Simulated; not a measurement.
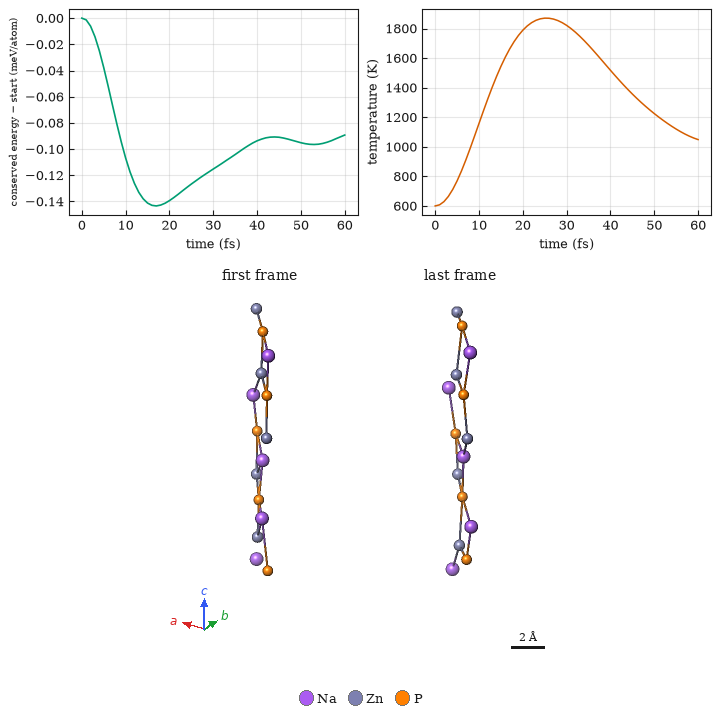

First-principles dynamics of a slab of composition NaZnP (15 atoms in the cell), 60 fs long. The picture is a ball-and-stick view of the simulation cell, with the vacuum cut short, seen slightly off an axis. Bonds to atoms that aren't drawn are left out.

Theory: DFT, PAW plane waves, PBE. Set-up: plane-wave cutoff 420 eV; k-point mesh 4 × 4 × 1; Gaussian smearing 0.1 eV; Nosé-Hoover thermostat (NVT); set temperature 600 K; time step 1 fs.

**Check the integration.**

The conserved quantity stays between −0.14 and 0 meV per atom of its start. A straight-line fit has a slope that amounts to −0.024 meV per atom over 60 fs (under 0.1 % of the mean kinetic energy), and the ripple about it is under 0.1 % of the kinetic energy's fluctuation. With a drift under 2 % and a ripple under 7 %, the integration is accurate. Over the second half the temperature averages 1391 K (spread ±247 K). That is above the set 600 K, because the structure releases potential energy faster than the thermostat removes it. The potential energy is still drifting at the end, so the run hasn't reached equilibrium. The potential energy in the second half lies on average 141 meV per atom below the first frame. The first frame is far from relaxed (forces up to 4.3 eV/Å), so much of the motion is the structure settling.

The run took roughly 40 core-minutes on a shared host.
